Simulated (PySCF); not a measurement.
**C₆H₇B: NMR shielding calculation**

The run: NMR shielding calculation of C₆H₇B. Method and program: GIAO PBE0/pcSseg-1 NMR shielding, non-relativistic, gas phase (PySCF 2.14.0).

The geometry comes from this level: GFN2-xTB. Figures and captions count atoms from 1; the log counts them from 0 in places.

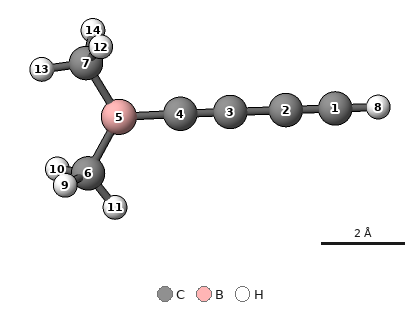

The structure as given in the input (ball-and-stick view, seen at a tilt; atoms are numbered from 1 in the order of the input). Bond lengths as drawn: B–C 1.50 to 1.58 Å, C–C 1.21 to 1.36 Å and C–H 1.05 to 1.09 Å.

The input:
```
{"job": {"kind": "nmr", "xc": "PBE0", "basis": "pcSseg-1"}, "charge": 0, "multiplicity": 1}
C      4.329454     0.702203    -0.012042
C      3.138596     0.514873    -0.050481
C      1.800389     0.301042    -0.093791
C      0.599022     0.107658    -0.131489
B     -0.878180    -0.150313    -0.170148
C     -1.440453    -1.576830     0.209689
C     -1.850362     1.021801    -0.593747
H      5.364495     0.865510     0.021310
H     -2.137464    -1.498299     1.043599
H     -2.012725    -1.991979    -0.619513
H     -0.675859    -2.300332     0.481962
H     -1.732221     1.878349     0.069669
H     -2.900486     0.740388    -0.590747
H     -1.604884     1.385456    -1.591414
```

The first line tells a small driver script what to run in PySCF; the rest is the geometry in Å.

Run on 1 CPU thread, shared host.

Run as:
```bash
OMP_NUM_THREADS=1 python <driver script> task.json out
```

Output:
```
coarse grid: 11944 points
cycle   1  E = -257.1308343639  dE =  8.358e-01  |g| = 4.959e-01  |ddm| = 3.688e+00
cycle   2  E = -257.1031207087  dE =  2.771e-02  |g| = 5.765e-01  |ddm| = 9.524e-01
cycle   3  E = -257.1799800235  dE = -7.686e-02  |g| = 2.364e-01  |ddm| = 6.059e-01
cycle   4  E = -257.1959668308  dE = -1.599e-02  |g| = 3.287e-02  |ddm| = 2.018e-01
cycle   5  E = -257.1962199699  dE = -2.531e-04  |g| = 1.162e-02  |ddm| = 3.529e-02
cycle   6  E = -257.1962557804  dE = -3.581e-05  |g| = 3.135e-03  |ddm| = 1.469e-02
cycle   7  E = -257.1962577777  dE = -1.997e-06  |g| = 1.609e-03  |ddm| = 3.628e-03
final grid: 116064 points
cycle   8  E = -257.2375515972  dE = -2.791e-05  |g| = 7.685e-03  |ddm| = 1.119e-01
cycle   9  E = -257.2375349102  dE =  1.669e-05  |g| = 1.111e-02  |ddm| = 1.516e-02
cycle  10  E = -257.2375643024  dE = -2.939e-05  |g| = 3.358e-03  |ddm| = 1.004e-02
cycle  11  E = -257.2375671557  dE = -2.853e-06  |g| = 2.716e-04  |ddm| = 2.582e-03
cycle  12  E = -257.2375671757  dE = -2.005e-08  |g| = 9.305e-05  |ddm| = 3.911e-04
cycle  13  E = -257.2375671771  dE = -1.397e-09  |g| = 6.480e-05  |ddm| = 1.251e-04
cycle  14  E = -257.2375671783  dE = -1.179e-09  |g| = 1.356e-05  |ddm| = 5.845e-05
cycle  15  E = -257.2375671783  dE = -6.105e-11  |g| = 4.586e-06  |ddm| = 1.516e-05
```

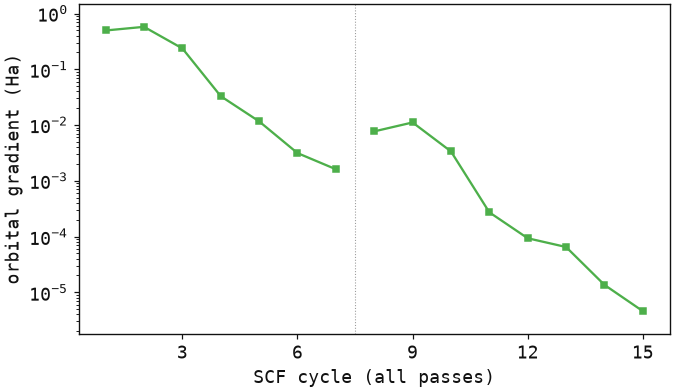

Convergence of the self-consistent field: orbital gradient against the SCF cycle. The dotted line marks the change from a coarse to the final integration grid. The first 7 cycles use a coarse grid, the final grid takes over at cycle 8, and the field converges after 15 cycles in all.

```
converged SCF energy = -257.2375671783

GIAO shielding tensors (ppm)
atom      isotropic    diamagn.    paramagn.     s11        s22        s33       span
  0 C       92.464     266.160    -173.696     24.441     45.776    207.176    182.735
  1 C      114.299     243.476    -129.177     21.485     25.417    295.995    274.510
  2 C       61.374     249.629    -188.255     10.063     27.041    147.017    136.955
  3 C       96.705     260.536    -163.831    -26.998     -0.547    317.661    344.659
  4 B       26.992     190.295    -163.303    -55.857     12.966    123.867    179.724
  5 C      169.144     252.508     -83.364    141.555    179.209    186.667     45.111
  6 C      169.896     251.834     -81.938    142.145    181.666    185.877     43.732
  7 H       28.863      35.374      -6.511     24.996     25.074     36.518     11.522
  8 H       30.771      29.433       1.338     27.204     29.159     35.949      8.745
  9 H       30.763      29.090       1.673     27.193     29.159     35.938      8.745
 10 H       30.387      30.936      -0.550     26.306     29.985     34.869      8.563
 11 H       30.854      29.927       0.927     26.834     29.609     36.118      9.284
 12 H       30.468      29.474       0.994     26.941     29.865     34.599      7.658
 13 H       30.851      29.593       1.259     26.831     29.599     36.124      9.292
```

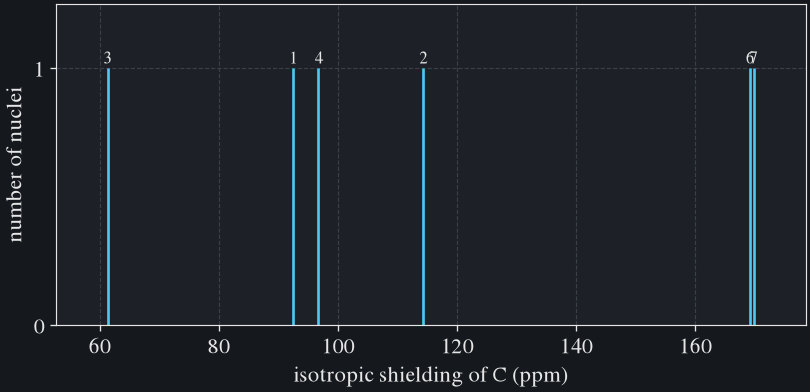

Isotropic shieldings of the carbon nuclei in this fixed geometry, labelled by atom number; shielding grows to the right, so chemical shift grows to the left. The least shielded is C3 (61.4 ppm), the most shielded C7 (169.9 ppm).

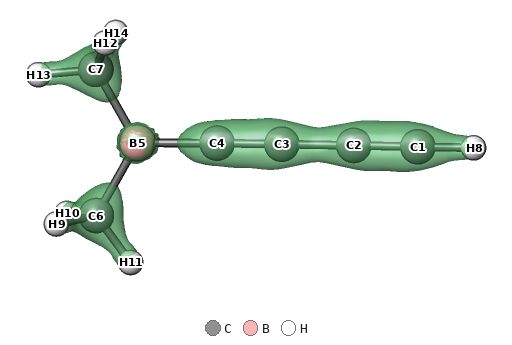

Isosurface of the total electron density at 1.5 e/Å³ (green), seen face on. At this value the surface falls into four separate pieces. It is pinched off along the C–B (1.50 Å) contacts. On the grid the lowest density along these lines, outside the cores, is 2.7 e/Å³ (C–C, 1.21 Å), 1.3 e/Å³ (C–B, 1.50 Å), 2 e/Å³ (C–H, 1.05 Å) and 2.1 e/Å³ (C–C, 1.36 Å).

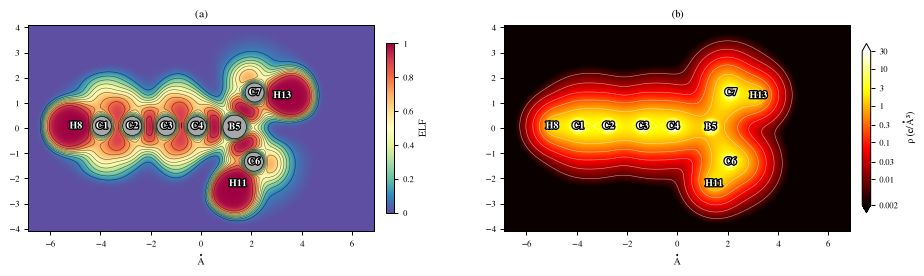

(a) ELF; (b) electron density on the plane of atoms B5, C7 and H13. Grey discs, where drawn, cover atomic cores. The section cuts through C, B and H sites. C–C (1.36 Å): ρ is about 2.1 e/Å³ halfway; the ELF peaks at about 0.95 between the atoms (a multiple bond by its length, whose ELF region spreads away from the axis). C–B (1.58 Å): ρ at the midpoint is about 1.4 e/Å³; the ELF peaks at about 1 between the atoms, which marks a covalent bond.

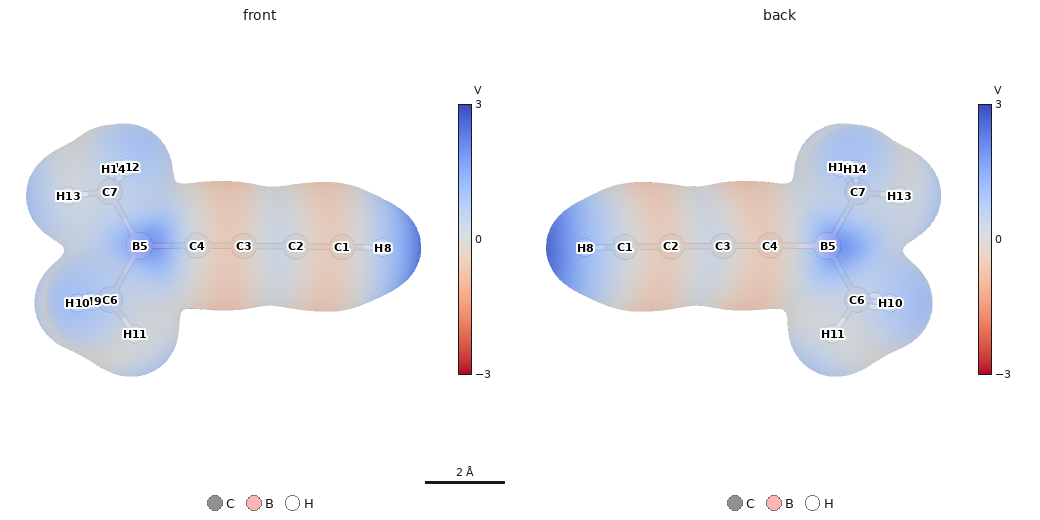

The electrostatic potential painted on the density surface at 0.004 e/bohr³, seen at a tilt and from behind; red is negative and blue positive. Its dipole moment is 0.20 D.

Key numbers:

```json
{"quantity": "outcome", "value": "converged"}
{"quantity": "total energy", "value": "−257.237567 hartree"}
{"quantity": "HOMO", "value": "−7.30 eV"}
{"quantity": "LUMO", "value": "−2.17 eV"}
{"quantity": "dipole moment", "value": "0.20 D"}
{"quantity": "isotropic shielding, C", "value": "61.4 to 169.9 ppm"}
{"quantity": "isotropic shielding, B", "value": "27.0 ppm"}
{"quantity": "isotropic shielding, H", "value": "28.9 to 30.9 ppm"}
{"quantity": "wall time", "value": "17 s"}
{"quantity": "peak memory", "value": "0.72 GiB"}
```

Hardware used: one thread of AMD EPYC 7R13. The machine was shared with other jobs.
